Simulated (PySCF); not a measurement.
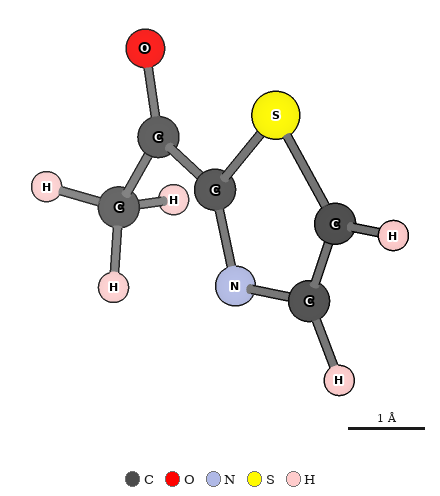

Figure 1. The structure (ball-and-stick view, seen at a tilt). Bond lengths as drawn: C–C 1.34 to 1.46 Å, C–H 1.05 to 1.13 Å, C–N 1.31 to 1.38 Å, C–O 1.19 Å and C–S 1.72 to 1.78 Å.

## NMR shielding calculation of C$_{5}$H$_{5}$NOS

- system: C$_{5}$H$_{5}$NOS, SMILES CC(=O)c1nccs1
- method: GIAO KT2/pcSseg-1 NMR shielding, non-relativistic, gas phase (PySCF 2.14.0)

The geometry comes from this level: GFN2-xTB, MD frame at 7600.5 fs, 300 K. Figures and captions count atoms from 1; the log counts them from 0 in places.

Input
```
{"job": {"kind": "nmr", "xc": "KT2", "basis": "pcSseg-1", "pop": false}, "charge": 0, "multiplicity": 1}
C     -3.020839    -2.402725     1.050844
C     -1.607995    -2.153945     1.347093
O     -1.232562    -1.371369     2.159459
C     -0.742468    -2.981677     0.524556
N     -1.120699    -3.794261    -0.426086
C     -0.004552    -4.138424    -1.153121
C      1.196330    -3.764687    -0.697045
S      1.014695    -2.736169     0.671929
H     -3.610215    -2.376952     1.916147
H     -3.226429    -3.381999     0.551679
H     -3.296721    -1.542755     0.383262
H     -0.192452    -4.771968    -2.068231
H      2.049692    -4.011068    -1.278133
```

The first line tells a small driver script what to run in PySCF; the rest is the geometry in Å.

Launched with:
```bash
OMP_NUM_THREADS=1 python <driver script> task.json out
```

Log
```
coarse grid: 12304 points
cycle   1  E = -729.9758650734  dE =  1.430e+00  |g| = 9.146e-01  |ddm| = 3.676e+00
cycle   2  E = -727.4770734119  dE =  2.499e+00  |g| = 2.725e+00  |ddm| = 3.635e+00
cycle   3  E = -729.9177793776  dE = -2.441e+00  |g| = 8.656e-01  |ddm| = 3.436e+00
cycle   4  E = -730.1259411426  dE = -2.082e-01  |g| = 2.849e-01  |ddm| = 1.198e+00
cycle   5  E = -730.1307437023  dE = -4.803e-03  |g| = 2.526e-01  |ddm| = 5.460e-01
cycle   6  E = -730.1473727380  dE = -1.663e-02  |g| = 5.496e-02  |ddm| = 2.895e-01
cycle   7  E = -730.1479528080  dE = -5.801e-04  |g| = 2.442e-02  |ddm| = 6.977e-02
cycle   8  E = -730.1480688766  dE = -1.161e-04  |g| = 1.099e-02  |ddm| = 3.248e-02
cycle   9  E = -730.1480993478  dE = -3.047e-05  |g| = 4.289e-03  |ddm| = 1.590e-02
cycle  10  E = -730.1481043358  dE = -4.988e-06  |g| = 1.202e-03  |ddm| = 5.703e-03
final grid: 116848 points
cycle  11  E = -730.2063640585  dE = -2.305e-04  |g| = 2.173e-02  |ddm| = 6.298e-02
cycle  12  E = -730.2058042961  dE =  5.598e-04  |g| = 4.831e-02  |ddm| = 7.487e-02
cycle  13  E = -730.2064373169  dE = -6.330e-04  |g| = 1.235e-02  |ddm| = 6.650e-02
cycle  14  E = -730.2064744359  dE = -3.712e-05  |g| = 2.686e-03  |ddm| = 1.465e-02
cycle  15  E = -730.2064763345  dE = -1.899e-06  |g| = 7.881e-04  |ddm| = 3.918e-03
cycle  16  E = -730.2064764648  dE = -1.303e-07  |g| = 3.134e-04  |ddm| = 9.088e-04
cycle  17  E = -730.2064764839  dE = -1.910e-08  |g| = 7.897e-05  |ddm| = 3.925e-04
cycle  18  E = -730.2064764852  dE = -1.311e-09  |g| = 2.466e-05  |ddm| = 1.218e-04
cycle  19  E = -730.2064764853  dE = -1.344e-10  |g| = 1.105e-05  |ddm| = 3.847e-05
```

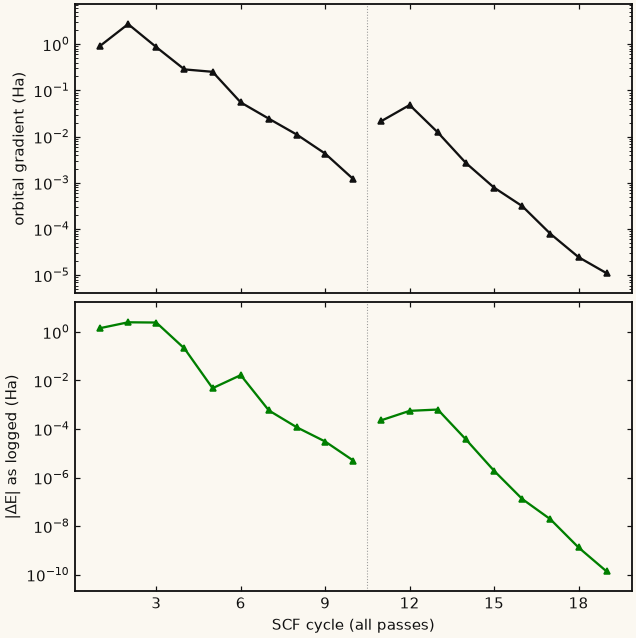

Figure 2. Convergence of the self-consistent field: orbital gradient and size of the energy change against the SCF cycle. The dotted line marks the change from a coarse to the final integration grid. The first 10 cycles use a coarse grid, the final grid takes over at cycle 11, and the field converges after 19 cycles in all.

```
converged SCF energy = -730.2064764853

GIAO shielding tensors (ppm)
atom      isotropic    diamagn.    paramagn.     s11        s22        s33       span
  0 C      159.833     254.905     -95.072    146.140    148.935    184.425     38.285
  1 C       12.451     240.303    -227.852    -67.927      6.641     98.639    166.566
  2 O     -209.148     411.186    -620.335   -655.646   -304.123    332.324    987.969
  3 C       15.660     273.804    -258.144    -25.183     17.171     54.991     80.174
  4 N      -89.843     335.007    -424.850   -370.842    -95.713    197.026    567.868
  5 C       39.927     255.504    -215.577    -25.273     48.436     96.619    121.893
  6 C       63.310     266.380    -203.070    -20.574     69.613    140.893    161.468
  7 S      242.239    1060.737    -818.497     63.782    235.284    427.652    363.870
  8 H       30.568      28.122       2.445     26.937     29.014     35.752      8.815
  9 H       26.787      28.213      -1.426     21.282     28.420     30.657      9.375
 10 H       28.833      31.051      -2.218     26.221     26.641     33.636      7.415
 11 H       23.006      27.422      -4.416     19.088     23.489     26.440      7.352
 12 H       24.505      31.998      -7.493     21.839     25.102     26.575      4.735
```

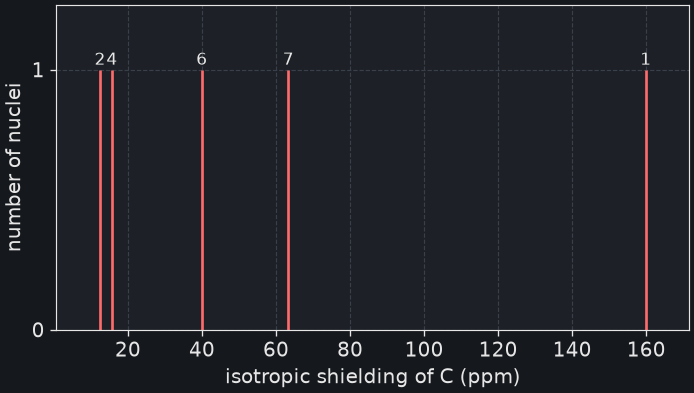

Figure 3. Isotropic shieldings of the carbon nuclei in this fixed geometry, labelled by atom number; shielding grows to the right, so chemical shift grows to the left. The least shielded is C2 (12.5 ppm), the most shielded C1 (159.8 ppm).

Summary

```tsv
quantity	value
outcome	converged
total energy	−730.206476 hartree
HOMO	−6.26 eV
LUMO	−3.15 eV
dipole moment	2.70 D
isotropic shielding, C	12.5 to 159.8 ppm
isotropic shielding, O	−209.1 ppm
isotropic shielding, N	−89.8 ppm
isotropic shielding, S	242.2 ppm
isotropic shielding, H	23.0 to 30.6 ppm
hardware	1 CPU thread, shared host
wall time	21 s
peak memory	0.64 GiB
```

Hardware used: one thread of Intel Xeon 6985P-C. The machine was shared with other jobs.
